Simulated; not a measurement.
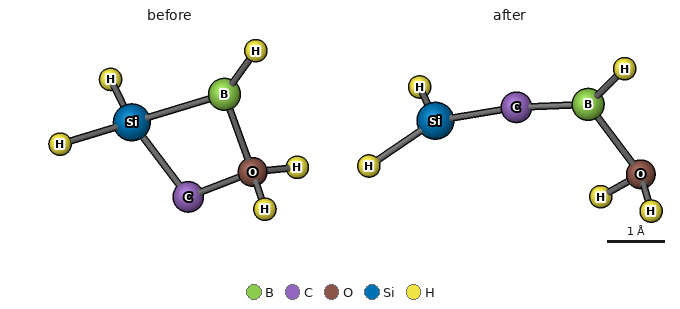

The structure of CH₅BOSi before (left) and after (right) a relaxation, at one scale.

Style: ball-and-stick. Shown at a tilt.



All numbers below come from RKS PBE-D4/def2-SVP. Set-up: force threshold 0.03 eV/Å; at most 250 steps.

Summarise the run.

Answer. The largest move after the best rigid fit is that of the C atom, 1.80 Å. Largest moves by element: C 1.80 Å, H 0.88 Å, O 0.86 Å, Si 0.74 Å, B 0.46 Å. Some distances before and after: O–Si 2.352 → 3.866 Å, B–Si 2.009 → 3.109 Å, C–O 1.451 → 2.496 Å, B–C 2.363 → 1.419 Å. New bonds form, among them: B–C (2.36 → 1.42 Å). Bonds break, among them: B–Si (2.01 → 3.11 Å), C–O (1.45 → 2.50 Å). Bond angles that change, for instance: O–B–H 130.0° → 108.6°, B–O–H 113.5° → 95.7°, C–Si–H 112.9° → 124.6°. Over 35 accepted moves (37 points after the start) the energy falls by 805.2 kJ/mol. Largest force component: 4.8 eV/Å at the start, 0.015 eV/Å at the end. The line search rejected the trial steps at points 27, 36 of the run, counted from 0.

The run behind this (9 atoms in its input) needed 55 s of wall time on 2 threads of Arm Neoverse V2. Launch command: `dft run in.yaml --threads 2 --pin off --events-out ev --progress --plain --max-ram 4352MiB`. The host was shared, and the program was a development build.
